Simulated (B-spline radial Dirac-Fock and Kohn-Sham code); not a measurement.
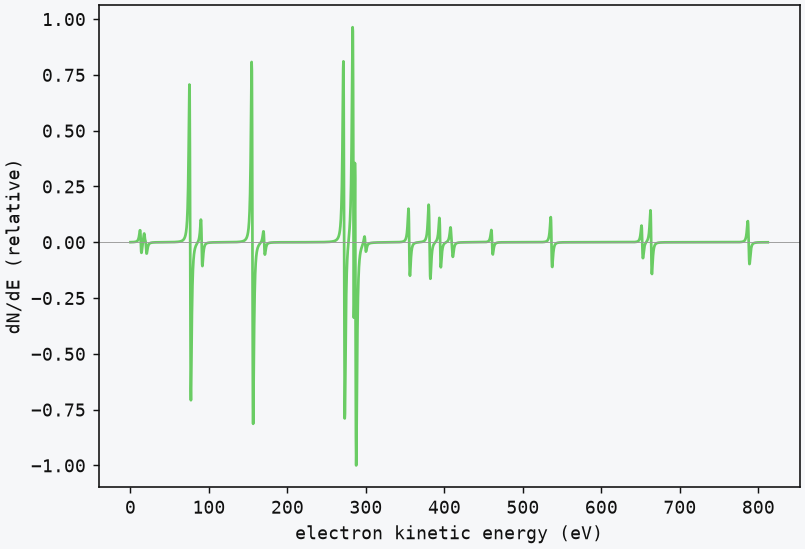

**Figure.** Auger and Coster–Kronig groups that fill an N4 (4d3/2) hole, broadened by 3.0 eV full width and differentiated. Kinetic energies count from the vacuum level; very weak lines are left out. It refers to Bk²⁺ ([Rn] 5f9). Level of theory: independent-particle Coulomb rates on relativistic LDA orbitals, configuration-average energies from Dirac–Fock; calculated with a B-spline radial atomic code. Widths ruled by Coster–Kronig decay come out up to twice the measured ones in this model.

The strongest group is N4-N7O4 at 286.7 eV (15 % of the non-radiative width), followed by N4-N6O5 at 284.0 eV (15 %), N4-N6O3 at 155.3 eV (14 %), N4-N6O4 at 272.1 eV (14 %). The lines shown span 13.08 eV to 787.9 eV.
